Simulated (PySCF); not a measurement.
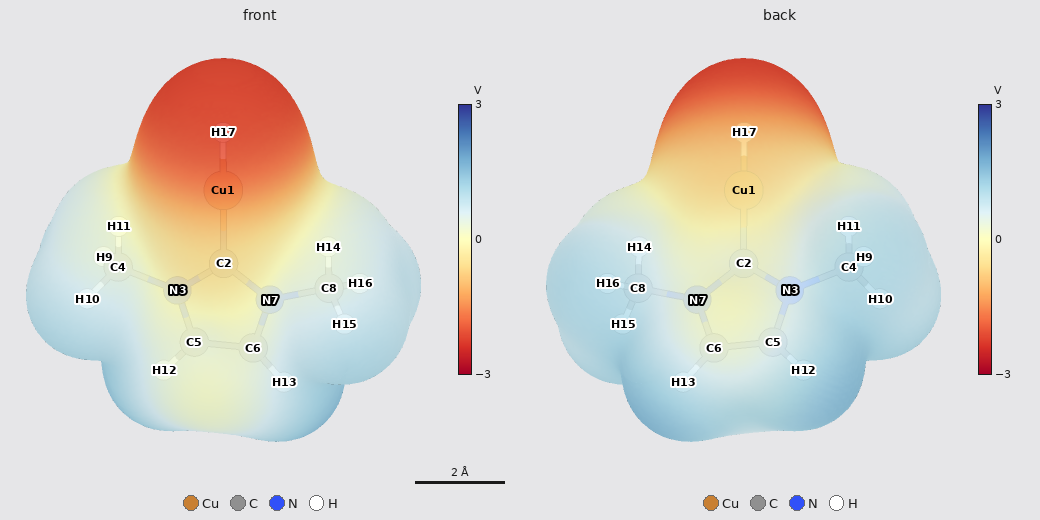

*C5H9CuN2 (SMILES [H][Cu]<-[c-]1n(C)cc[n+]1C). The molecular electrostatic potential painted on the density surface at 0.001 e/bohr³, seen from the front and from behind; the colour scale runs from red (negative) to blue (positive).*

Geometry: PBE0-D3(BJ)/def2-SVP.

Method: PySCF, wB97X-D/def2-SVPD, SCF density, gas phase.

```yaml
atoms:
  - { symbol: Cu, position_ang: [0.1561, -0.1383, -2.4331] }
  - { symbol: C, position_ang: [0.0318, -0.0304, -0.5099] }
  - { symbol: N, position_ang: [0.6662, 0.8345, 0.3195] }
  - { symbol: C, position_ang: [1.5782, 1.8544, -0.1436] }
  - { symbol: C, position_ang: [0.3293, 0.6146, 1.6376] }
  - { symbol: C, position_ang: [-0.5484, -0.4234, 1.6407] }
  - { symbol: N, position_ang: [-0.7112, -0.7982, 0.3244] }
  - { symbol: C, position_ang: [-1.5626, -1.8730, -0.1307] }
  - { symbol: H, position_ang: [1.1968, 2.8575, 0.0973] }
  - { symbol: H, position_ang: [2.5708, 1.7232, 0.3115] }
  - { symbol: H, position_ang: [1.6647, 1.7540, -1.2333] }
  - { symbol: H, position_ang: [0.7329, 1.2049, 2.4559] }
  - { symbol: H, position_ang: [-1.0588, -0.9184, 2.4626] }
  - { symbol: H, position_ang: [-1.4722, -1.9298, -1.2232] }
  - { symbol: H, position_ang: [-1.2477, -2.8310, 0.3083] }
  - { symbol: H, position_ang: [-2.6118, -1.6781, 0.1354] }
  - { symbol: H, position_ang: [0.2573, -0.2233, -3.9590] }
```

Where is the surface potential most negative and most positive?

The most negative region (about −2.2 V) lies over H17, the most positive (about +1.5 V) over H12 and H13.

The TDDFT wB97X-D/def2-SVPD run behind this (17 atoms in its input) took 2.1 min on one thread of Arm Neoverse V1, with a peak memory of 1.3 GiB. The host was shared with other jobs.
